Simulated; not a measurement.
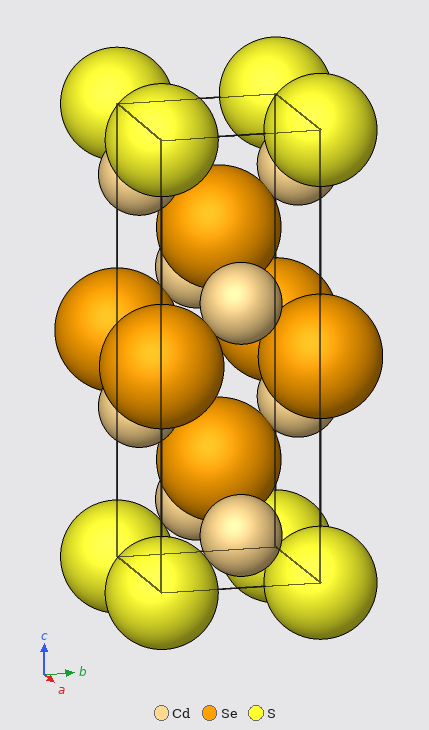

A space-filling rendering, viewed slightly off an axis. Thin lines show the conventional unit cell, with boundary atoms drawn in all their periodic places.

Cd4Se3S, space group P-4m2 (No. 115), a = 4.337 Å, b = 4.337 Å, c = 12.233 Å, α = 90.00°, β = 90.00°, γ = 90.00°. It goes back to a structure type filled with these elements by a generator (whether the compound takes this form wasn't checked). Earlier steps of the study, as a rule a relaxation of our own, may have changed the cell and positions, so they can lie some per cent off the listed ones. It went into a calculation with the program.

This one geometry was computed with an electronic-structure code (DFT, plane waves, PAW) at three levels of theory: r2SCAN, PBEsol and PBE.

Question: Which level gives the highest pressure at this volume, and what does that say about its equilibrium volume?

Answer: Highest: PBE (0.0 GPa), which points to the largest equilibrium volume. Lowest, with the smallest volume: PBEsol (-2.6 GPa). Levels within 0.5 GPa of each other can't be told apart.

Question: How does the band gap change with the level of theory?

Answer: PBEsol: a gap of 0.47 eV, direct; PBE: a gap of 0.59 eV, direct; r2SCAN: a gap of 1.06 eV, direct.

Question: Collect the results in a table.

Answer:
| level | cutoff (eV) | k-mesh of the run's cell | gap (eV) | pressure (GPa) |
| --- | --- | --- | --- | --- |
| r2SCAN | 500 | 8×8×4 | 1.06 | -1.4 |
| PBEsol | 420 | 8×8×4 | 0.47 | -2.6 |
| PBE | 420 | 8×8×4 | 0.59 | 0.0 |

Gaps are taken on the k-mesh, the band path or extra points of each run.

Wall-clock times with 8 atoms in the input: PBEsol single point, 11 min; PBE single point, 11 min; r2SCAN single point, 16 min. They ran on one thread of AMD EPYC (Zen 3). Launch command: `dft run input.yaml --threads 1 --pin off --max-ram 2560MiB --backend cpu --events-out ev --progress --plain --runs-dir out`. This isn't a like-for-like benchmark. The hosts were shared with other jobs. The program was a development build.
